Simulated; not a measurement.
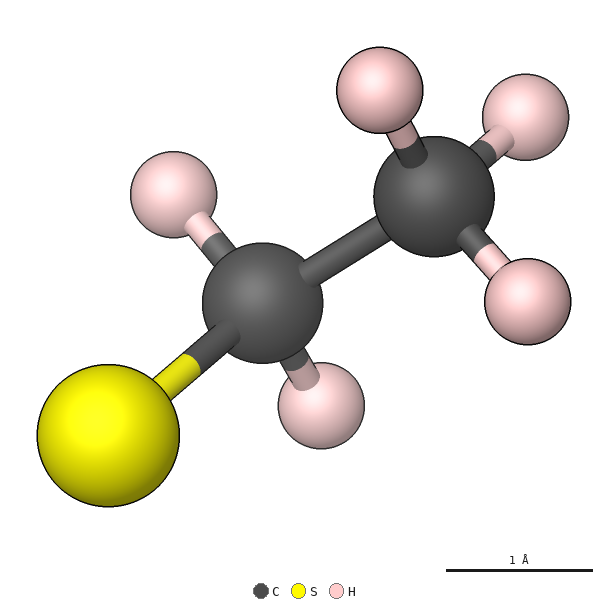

Ball-and-stick drawing of a structure.

State: charge −1, singlet. Computed geometry: PBE-D4/def2-SVPD optimisation. No frequency run is at hand to confirm it as a minimum.

Question: Which formula does it have?

Answer: C₂H₅S⁻, 8 atoms: 2 carbon, 5 hydrogen and 1 sulfur.

Question: Which point group does it belong to?

Answer: Cs.

Question: Count the bonded pairs by element.

Answer: 5 C–H, 1 C–C, 1 C–S. Sticks follow a distance rule.

Question: How many atoms are distinct by symmetry?

Answer: 6: 1 C, 1 C, 1 S, 1 H, 2 H, 2 H.

The run behind this (8 atoms in its input) needed 14 s of wall time on 2 threads of Arm Neoverse V1. The host was shared, and the program was a development build.
